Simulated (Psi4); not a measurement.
**One shape, several levels: [AlH4]− (SMILES [H][Al-]([H])([H])[H])**

We compute a comparison of 6 runs (HF/STO-3G, SVWN5/STO-3G, PBE0/def2-SVP, B97-D3(BJ)/def2-TZVPD, MP2-F12/aug-cc-pVDZ) of [AlH4]−. 

The results are computed with Psi4 1.11.

## 1. The system as given

[AlH4]−: 5 atoms, total charge -1, spin state singlet. SMILES: `[H][Al-]([H])([H])[H]`. Geometry: a GFN2-xTB relaxation, a rough one for these elements and not checked as a minimum.

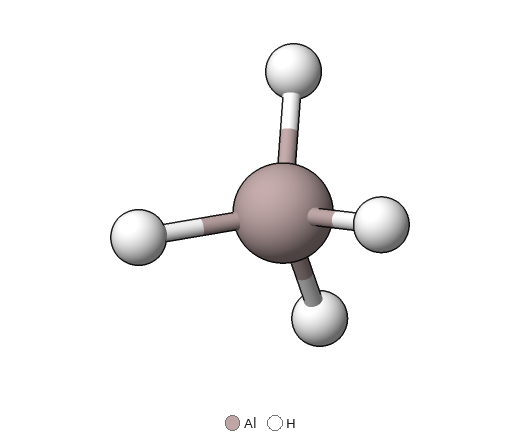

Viewed from a chosen angle; aluminium light grey, hydrogen white.

## 2. The energy at HF/STO-3G (run 1)

File alh4.json:

```json
{
 "schema_name": "qcschema_input",
 "schema_version": 1,
 "molecule": {
  "schema_name": "qcschema_molecule",
  "schema_version": 2,
  "symbols": ["Al", "H", "H", "H", "H"],
  "geometry": [-0.0027401, -0.0020409, -1.89e-05, 0.02430188, -0.03650951, 3.07471669, 2.89135656, 0.02456644, -1.04479178, -1.46247795, 2.52112142, -0.98292215, -1.45044039, -2.50713744, -1.04700276],
  "molecular_charge": -1,
  "molecular_multiplicity": 1,
  "fix_symmetry": "c1",
  "fix_com": true,
  "fix_orientation": true
 },
 "driver": "energy",
 "model": {
  "method": "scf",
  "basis": "STO-3G"
 },
 "keywords": {
  "puream": true,
  "e_convergence": 1e-09,
  "d_convergence": 1e-08,
  "scf_type": "pk",
  "scf_properties": ["QUADRUPOLE", "MAYER_INDICES", "LOWDIN_CHARGES"]
 }
}
```

Started as:

```bash
psi4 --qcschema alh4.json -n 1 --memory 1600MB
```

stdout:

```text
[...]
  Running in c1 symmetry.
[...]
  Nuclear repulsion =   18.097726279675012
[...]
  Multiplicity = 1
[...]
  Nalpha       = 9
  Nbeta        = 9
[...]
    Number of basis functions: 13
[...]
   @RHF iter   1:  -241.14413698642994   -1.53514e+00   5.23010e-03 DIIS/ADIIS
[...]
   @RHF iter   6:  -241.14708391286950   -1.22213e-12   2.70577e-09 DIIS
[...]
  @RHF Final Energy:  -241.14708391286950
   => Energetics <=
    Nuclear Repulsion Energy =             18.0977262796750118
    One-Electron Energy =                -378.4180553369911308
    Two-Electron Energy =                 119.1732451444466392
    Total Energy =                       -241.1470839128695047
[...]
 Multipole Moments:
 ------------------------------------------------------------------------------------
     Multipole            Electronic (a.u.)      Nuclear  (a.u.)        Total (a.u.)
 ------------------------------------------------------------------------------------
 L = 1.  Multiply by 2.5417464519 to convert [e a0] to [Debye]
 Dipole X            :          0.0282366           -0.0328812           -0.0046446
 Dipole Y            :          0.0211012           -0.0244908           -0.0033896
 Dipole Z            :          0.0003657           -0.0002457            0.0001200
 Magnitude           :                                                    0.0057512
 L = 2.  Multiply by 1.3450342976 to convert [e a0^2] to [Debye ang]
 Quadrupole XX       :        -26.8368820           12.6032500          -14.2336320
 Quadrupole XY       :         -0.0259803            0.0195847           -0.0063955
[...]
```

The result, in JSON:

```text
{
 "driver": "energy",
 "model": {
  "method": "scf",
  "basis": "STO-3G"
 },
 "success": true,
 "return_result": -241.1470839128695,
 "properties": {
  "calcinfo_nbasis": 13,
  "calcinfo_nmo": 13,
  "calcinfo_nalpha": 9,
  "calcinfo_nbeta": 9,
  "calcinfo_natom": 5,
  "nuclear_repulsion_energy": 18.097726279675012,
  "return_energy": -241.1470839128695,
  "scf_one_electron_energy": -378.41805533699113,
  "scf_two_electron_energy": 119.17324514444664,
  "scf_dipole_moment": [-0.004644626802567053, -0.0033896290408095275, 0.00012003967269025306],
  "scf_total_energy": -241.1470839128695,
  "scf_iterations": 6
 }
}
```

Run time: 1 s. Hardware: 1 thread of INTEL XEON PLATINUM 8581C at 2.30GHz (Emerald Rapids), shared host; peak memory 0.18 GiB.

## 3. Energy and forces at SVWN5/STO-3G (run 2)

File alh4.xyz:

```xyz
5
AlH4
Al    -0.001450    -0.001080    -0.000010
H      0.012860    -0.019320     1.627070
H      1.530040     0.013000    -0.552880
H     -0.773910     1.334120    -0.520140
H     -0.767540    -1.326720    -0.554050
```

File run.py:

```python
import psi4

psi4.set_memory(1600000000)
psi4.set_num_threads(1)
psi4.core.set_output_file('alh4.out', False)

with open('alh4.xyz') as f:
    atoms = ''.join(f.readlines()[2:])
molecule = psi4.geometry('-1 1\n' + atoms + 'symmetry c1')

options = {'basis': 'STO-3G', 'reference': 'rks', 'puream': True, 'e_convergence': 1e-09, 'd_convergence': 1e-08, 'scf_type': 'pk', 'dft_radial_points': 99, 'dft_spherical_points': 590}
psi4.set_options(options)

e_tot, wfn = psi4.gradient("scf", dft_functional={"name": "SVWN5", "x_functionals": {"LDA_X": {}}, "c_functionals": {"LDA_C_VWN": {}}}, molecule=molecule, return_wfn=True)
print('gradient / Eh bohr^-1')
print(e_tot.np.round(6))
print(f'energy = {wfn.energy():.10f} Eh')
for k, v in sorted(psi4.core.scalar_variables().items()):
    print(f'{k:45s} {v:18.10f}')
```

Started as:

```bash
python run.py
```

alh4.out:

```text
[...]
  Running in c1 symmetry.
[...]
  Nuclear repulsion =   18.097726282604977
[...]
  Multiplicity = 1
[...]
  Nalpha       = 9
  Nbeta        = 9
[...]
    Number of basis functions: 13
[...]
   @RKS iter   1:  -240.55895918433259   -8.49234e-01   1.62923e-02 DIIS/ADIIS
[...]
   @RKS iter   7:  -240.59134227751790   -9.37916e-13   1.72624e-10 DIIS
[...]
    Orbital Energies [Eh]
    ---------------------
    Doubly Occupied:
       1A    -54.103617     2A     -3.332182     3A     -1.906253
       4A     -1.906251     5A     -1.906249     6A     -0.003760
       7A      0.142897     8A      0.143212     9A      0.143512
[...]
  @RKS Final Energy:  -240.59134227751790
   => Energetics <=
    Nuclear Repulsion Energy =             18.0977262826049774
    One-Electron Energy =                -378.6994332740245000
    Two-Electron Energy =                 139.4360856272347178
    DFT Exchange-Correlation Energy =     -19.4257209133331017
    Empirical Dispersion Energy =           0.0000000000000000
    VV10 Nonlocal Energy =                  0.0000000000000000
    Total Energy =                       -240.5913422775178958
[...]
  -Total Gradient:
     Atom            X                  Y                   Z
    ------   -----------------  -----------------  -----------------
       1       -0.000545944683    -0.000330648138     0.000152000352
       2        0.000394311589    -0.000208819559     0.028708775069
       3        0.027251833240     0.000391531567    -0.009770326382
       4       -0.013518329232     0.023798255611    -0.009199037803
       5       -0.013581986635    -0.023650257411    -0.009891456671
[...]
```

On the terminal:

```text
gradient / Eh bohr^-1
[[-0.000546 -0.000331  0.000152]
 [ 0.000394 -0.000209  0.028709]
 [ 0.027252  0.000392 -0.00977 ]
 [-0.013518  0.023798 -0.009199]
 [-0.013582 -0.02365  -0.009891]]
energy = -240.5913422775 Eh
CURRENT ENERGY                                   -240.5913422775
CURRENT REFERENCE ENERGY                         -240.5913422775
DD SOLVATION ENERGY                                 0.0000000000
DFT FUNCTIONAL TOTAL ENERGY                      -240.5913422775
DFT TOTAL ENERGY                                 -240.5913422775
DFT VV10 ENERGY                                     0.0000000000
DFT XC ENERGY                                     -19.4257209133
GRID ELECTRONS ALPHA                                8.9999999767
GRID ELECTRONS BETA                                 8.9999999767
GRID ELECTRONS TOTAL                               17.9999999533
NUCLEAR REPULSION ENERGY                           18.0977262826
ONE-ELECTRON ENERGY                              -378.6994332740
PCM POLARIZATION ENERGY                             0.0000000000
PE ENERGY                                           0.0000000000
SCF ITERATION ENERGY                             -240.5913422775
SCF ITERATIONS                                      7.0000000000
SCF TOTAL ENERGY                                 -240.5913422775
TWO-ELECTRON ENERGY                               139.4360856272
XC GRID RADIAL POINTS                              99.0000000000
XC GRID SPHERICAL POINTS                          590.0000000000
XC GRID TOTAL POINTS                           276264.0000000000
```

Run time: 1.9 s. Hardware: 1 thread of INTEL XEON PLATINUM 8581C at 2.30GHz (Emerald Rapids), shared host; peak memory 0.24 GiB.

## 4. Energy and gradient at PBE0/def2-SVP (run 3)

File alh4.json:

```json
{
  "schema_name": "qcschema_input",
  "schema_version": 1,
  "molecule": {
    "schema_name": "qcschema_molecule",
    "schema_version": 2,
    "symbols": ["Al", "H", "H", "H", "H"],
    "geometry": [-0.0027401, -0.0020409, -1.89e-05, 0.02430188, -0.03650951, 3.07471669, 2.89135656, 0.02456644, -1.04479178, -1.46247795, 2.52112142, -0.98292215, -1.45044039, -2.50713744, -1.04700276],
    "molecular_charge": -1,
    "molecular_multiplicity": 1,
    "fix_symmetry": "c1",
    "fix_com": true,
    "fix_orientation": true
  },
  "driver": "gradient",
  "model": {
    "method": "pbe0",
    "basis": "def2-SVP"
  },
  "keywords": {
    "reference": "rks",
    "puream": true,
    "e_convergence": 1e-09,
    "d_convergence": 1e-08,
    "scf_type": "pk",
    "dft_radial_points": 99,
    "dft_spherical_points": 590,
    "scf_properties": ["QUADRUPOLE", "MAYER_INDICES", "DIPOLE"]
  }
}
```

Started as:

```bash
psi4 --qcschema alh4.json -n 1 --memory 1600MB
```

stdout:

```text
[...]
  Running in c1 symmetry.
[...]
  Nuclear repulsion =   18.097726279675012
[...]
  Multiplicity = 1
[...]
  Nalpha       = 9
  Nbeta        = 9
[...]
    Number of basis functions: 38
[...]
   @RKS iter   1:  -244.57422350301653   -4.66573e-01   6.11665e-03 ADIIS/DIIS
[...]
   @RKS iter   8:  -244.63602242881728   -3.97904e-13   8.54073e-10 DIIS
[...]
    Orbital Energies [Eh]
    ---------------------
    Doubly Occupied:
       1A    -55.876809     2A     -3.914335     3A     -2.446436
       4A     -2.446431     5A     -2.446423     6A     -0.209831
       7A     -0.077417     8A     -0.077184     9A     -0.076965
[...]
  @RKS Final Energy:  -244.63602242881728
   => Energetics <=
    Nuclear Repulsion Energy =             18.0977262796750118
    One-Electron Energy =                -379.5111443408719083
    Two-Electron Energy =                 132.0270386733876649
    DFT Exchange-Correlation Energy =     -15.2496430410080279
    Empirical Dispersion Energy =           0.0000000000000000
    VV10 Nonlocal Energy =                  0.0000000000000000
    Total Energy =                       -244.6360224288172844
[...]
  -Total Gradient:
     Atom            X                  Y                   Z
    ------   -----------------  -----------------  -----------------
       1       -0.000262760245    -0.000123402984     0.000145759922
       2        0.000052944603     0.000140037082    -0.005309941009
       3       -0.004800790608     0.000055283437     0.001782373242
       4        0.002585456774    -0.004165226927     0.001675290633
       5        0.002425157143     0.004093363880     0.001706700814
[...]
```

The result, in JSON:

```text
{
 "driver": "gradient",
 "model": {
  "method": "pbe0",
  "basis": "def2-SVP"
 },
 "success": true,
 "return_result": [-0.00026276024546417114, -0.00012340298437518423, 0.00014575992170154085, 5.2944603148291484e-05, 0.00014003708220294516, -0.005309941009395747, -0.004800790607868713, 5.528343656516254e-05, 0.001782373241569088, 0.0025854567742865722, -0.0041652269266276645, 0.0016752906331762053, 0.002425157142609026, 0.004093363879611907, 0.0017067008141565254],
 "properties": {
  "calcinfo_nbasis": 38,
  "calcinfo_nmo": 38,
  "calcinfo_nalpha": 9,
  "calcinfo_nbeta": 9,
  "calcinfo_natom": 5,
  "nuclear_repulsion_energy": 18.097726279675012,
  "return_energy": -244.63602242881728,
  "return_gradient": [-0.00026276024546417114, -0.00012340298437518423, 0.00014575992170154085, 5.2944603148291484e-05, 0.00014003708220294516, -0.005309941009395747, -0.004800790607868713, 5.528343656516254e-05, 0.001782373241569088, 0.0025854567742865722, -0.0041652269266276645, 0.0016752906331762053, 0.002425157142609026, 0.004093363879611907, 0.0017067008141565254],
  "scf_one_electron_energy": -379.5111443408719,
  "scf_two_electron_energy": 132.02703867338766,
  "scf_xc_energy": -15.249643041008028,
  "scf_dipole_moment": [-0.002749193012646034, -0.001835445159696636, 0.00041965861440973473],
  "scf_total_energy": -244.63602242881728,
  "scf_total_gradient": [-0.00026276024546417114, -0.00012340298437518423, 0.00014575992170154085, 5.2944603148291484e-05, 0.00014003708220294516, -0.005309941009395747, -0.004800790607868713, 5.528343656516254e-05, 0.001782373241569088, 0.0025854567742865722, -0.0041652269266276645, 0.0016752906331762053, 0.002425157142609026, 0.004093363879611907, 0.0017067008141565254],
  "scf_iterations": 8
 }
}
```

Run time: 4.8 s. Hardware: 1 thread of INTEL XEON PLATINUM 8581C at 2.30GHz (Emerald Rapids), shared host; peak memory 0.53 GiB.

Runs 4 to 5 aren't shown in full; the table further down has their settings and results.

## 5. A single-point energy at MP2-F12/aug-cc-pVDZ (density fitting, density fitting for correlation) (run 6)

File calc.inp:

```
memory 1.6 GB

molecule {
  -1 1
  Al    -0.00274010    -0.00204090    -0.00001890
  H      0.02430188    -0.03650951     3.07471669
  H      2.89135656     0.02456644    -1.04479178
  H     -1.46247795     2.52112142    -0.98292215
  H     -1.45044039    -2.50713744    -1.04700276
  units au
  symmetry c1
}

set {
  scf_type df
}

E = energy('mp2-f12/aug-cc-pVDZ')
```

Started as:

```bash
psi4 calc.inp calc.out -n 1
```

calc.out:

```text
[...]
  Running in c1 symmetry.
[...]
  Nuclear repulsion =   18.097726279675012
[...]
  Multiplicity = 1
[...]
  Nalpha       = 9
  Nbeta        = 9
[...]
    Number of basis functions: 63
[...]
   @DF-RHF iter   1:  -244.20229382785828   -6.77807e-01   2.22513e-03 DIIS/ADIIS
[...]
   @DF-RHF iter   8:  -244.22901119805158   -1.13687e-12   1.40928e-09 DIIS
[...]
    Orbital Energies [Eh]
    ---------------------
    Doubly Occupied:
       1A    -58.227602     2A     -4.639304     3A     -2.951576
       4A     -2.951574     5A     -2.951567     6A     -0.361701
       7A     -0.197393     8A     -0.197137     9A     -0.196865
[...]
  @DF-RHF Final Energy:  -244.22901119805158
   => Energetics <=
    Nuclear Repulsion Energy =             18.0977262796750118
    One-Electron Energy =                -379.3040354799520628
    Two-Electron Energy =                 116.9772980022254956
    Total Energy =                       -244.2290111980515803
[...]
 Multipole Moments:
 ------------------------------------------------------------------------------------
     Multipole            Electronic (a.u.)      Nuclear  (a.u.)        Total (a.u.)
 ------------------------------------------------------------------------------------
 L = 1.  Multiply by 2.5417464519 to convert [e a0] to [Debye]
 Dipole X            :         -0.0117937            0.0061317           -0.0056620
 Dipole Y            :         -0.0085124            0.0045670           -0.0039454
 Dipole Z            :          0.0004893            0.0000338            0.0005231
 Magnitude           :                                                    0.0069208
[...]
```

Wall time 4.8 s (1 thread of INTEL XEON PLATINUM 8581C at 2.30GHz (Emerald Rapids), shared host); peak memory 0.55 GiB.

## 6. Overview of the runs

```
run                                                                   level        task  integrals  symmetry  energy (Eh)  HOMO energy (eV)  LUMO energy (eV)  HOMO–LUMO gap (eV)  wall time
  1                                                               HF/STO-3G      energy         pk        c1  -241.147084             -1.38             22.03               23.41        1 s
  2                                                            SVWN5/STO-3G    gradient         pk        c1  -240.591342              3.91             16.22               12.31      1.9 s
  3                                                           PBE0/def2-SVP    gradient         pk        c1  -244.636022             -2.09              6.96                9.06      4.8 s
  4       B97-D3(BJ)/def2-TZVPD (density fitting with def2-universal-jkfit)  properties         df      auto  -244.851996             -1.13              3.72                4.85      4.2 s
  5                                 B97-D3(BJ)/def2-TZVPD (density fitting)  properties         df      auto  -244.851996             -1.13              3.72                4.85      3.9 s
  6  MP2-F12/aug-cc-pVDZ (density fitting, density fitting for correlation)      energy         df        c1  -244.635534             -5.36              3.55                8.91      4.8 s
```

## 7. Results

| quantity | value |
| --- | --- |
| run 6: total energy | -244.63553 Eh |
| run 6: HOMO energy (Hartree–Fock orbitals) | -5.36 eV |
| run 6: LUMO energy (Hartree–Fock orbitals) | 3.55 eV |
| run 6: HOMO–LUMO gap (to an unbound level, set by the basis) | 8.91 eV |
| run 6: correlation energy | -396.3 mEh |

In words: Among the like runs compared (one geometry, species and surroundings), the HOMO–LUMO gap runs from 4.85 eV (B97-D3(BJ)/def2-TZVPD) to 23.41 eV (HF/STO-3G). The two ends differ in method and basis. The empty levels of an anion lie above zero and hang on the basis. Totals of different functionals can't be ranked against each other. In run 2 the HOMO lies above zero, so the outermost electron may be held by the basis alone. In runs 1, 2 the basis is minimal, so dipoles, gaps and forces are rough. All runs together took 21 s, the longest 4.8 s.
